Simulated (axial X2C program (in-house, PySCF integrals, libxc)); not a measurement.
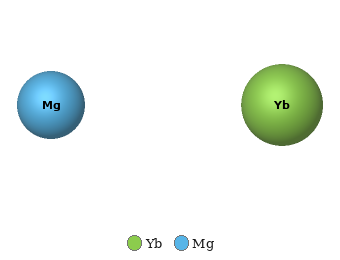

*The molecule at the reference distance of 3.991 Å.*

Relativistic diatomic calculation, with input and output: YbMg

- system: YbMg. The reference is closed-shell YbMg; the roots are vertical excitation energies. The distance is the PBE0 minimum at charge 0.
- method: EOM-EE-CCSD, two-component X2C with atomic mean-field Coulomb and Gaunt terms, Yb dyall-cv3z, Mg dyall-acv3z (cores contracted) (axial X2C program (in-house, PySCF integrals, libxc))

## Summary

| quantity | value |
| --- | --- |
| outcome | converged |
| HF energy of the reference YbMg | −14251.79154 hartree |
| MP2 energy of the reference YbMg | −14252.54696 hartree |
| CCSD energy of the reference YbMg (with the MP2 share of the virtual spinors left out of the coupled-cluster step) | −14252.45981 hartree |
| CCSD(T) energy of the reference YbMg | −14252.47962 hartree |
| T1 diagnostic (spinor form; for a closed shell √2 times the usual value) | 0.014 |
| hardware | 1 thread of Arm Neoverse V2, 24 GiB of memory available, shared host |
| wall time | 77 s |
| peak memory | 1.1 GiB |

## Notes

To bear in mind: some roots did not converge.

## Input
```
{"zs": [70, 12], "q": 0, "bas": ["dyall-cv3z", "dyall-acv3z"], "r0": 3.09, "eom": "ee", "thr": -1.0, "nmax": 88}
```

The line is the task of a batch: nuclear charges, charge, bases, a first guess of the distance and further settings. This report covers the levels named above. The log is that of the reference distance 3.991 Å.

Launched within a batch (the task file carries these settings):
```bash
python <driver script> task.json out
```

## Log
```
two-component X2C + atomic mean field  HF
basis functions 281  fitting functions 1242  grid points 5088
iter        total energy     max residual
   1     -14251.735058329     8.84e-01
   2     -14251.775909749     5.34e-02
   3     -14251.782318487     3.19e-01
   4     -14251.791476626     3.84e-03
   5     -14251.791530210     1.54e-03
   6     -14251.791535427     4.65e-04
   7     -14251.791536609     3.54e-04
   8     -14251.791536826     1.38e-04
   9     -14251.791536856     2.24e-05
  10     -14251.791536859     4.22e-06
  11     -14251.791536860     4.23e-06
  12     -14251.791536860     5.90e-07
converged
one-electron -19797.76963060  Coulomb 5754.78636889  exact exchange -308.65934459  xc functional 0.00000000  nuclear repulsion 111.37781438  atomic mean-field constant -11.52674494
correlated 18  virtual 378  natural virtual 84  E(MP2) -0.755419362  MP2 remainder -0.234070182
iter   CCSD correlation   residual
   1     -0.384492921   2.50e-01
   2     -0.436740497   1.02e-01
   3     -0.434996768   4.73e-02
   4     -0.433511122   2.14e-02
   5     -0.434133014   8.70e-03
   6     -0.434265693   3.85e-03
   7     -0.434227604   1.88e-03
   8     -0.434179203   1.05e-03
   9     -0.434212804   6.32e-04
  10     -0.434206641   3.04e-04
  11     -0.434202279   1.62e-04
  12     -0.434207530   9.80e-05
  13     -0.434207482   5.81e-05
  14     -0.434206595   3.32e-05
  15     -0.434207364   2.01e-05
  16     -0.434207629   1.27e-05
  17     -0.434207429   7.09e-06
  18     -0.434207442   4.56e-06
(T) -0.01980816483274528  T1 0.0145  D1 0.0285  max T2 0.050
EOM-EE-CCSD roots
2*Omega      energy/Eh   energy/eV  one-particle weight
    0       0.05576088      1.5173      0.950
    0       0.05851061      1.5922      0.950
    0       0.06252628      1.7014      0.944
    0       0.08468988      2.3045      0.956
    0       0.08508510      2.3153      0.961
    2       0.05768642      1.5697      0.947
    2       0.06267125      1.7054      0.944
    2       0.07907407      2.1517      0.878
    2       0.08616633      2.3447      0.961
    4       0.06299767      1.7143      0.946
    4       0.08730598      2.3757      0.963
    4       0.11209651      3.0503      0.866
    6       0.13552216      3.6877      0.960  not converged
```

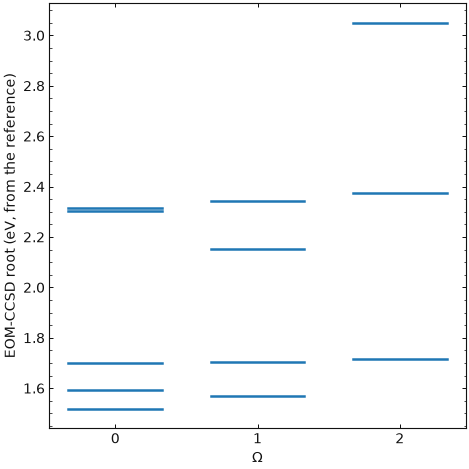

*EOM-CCSD roots by Ω at 3.99 Å.*

The lowest has Ω = 0 and lies at 1.517 eV, with one-particle weight 0.95.
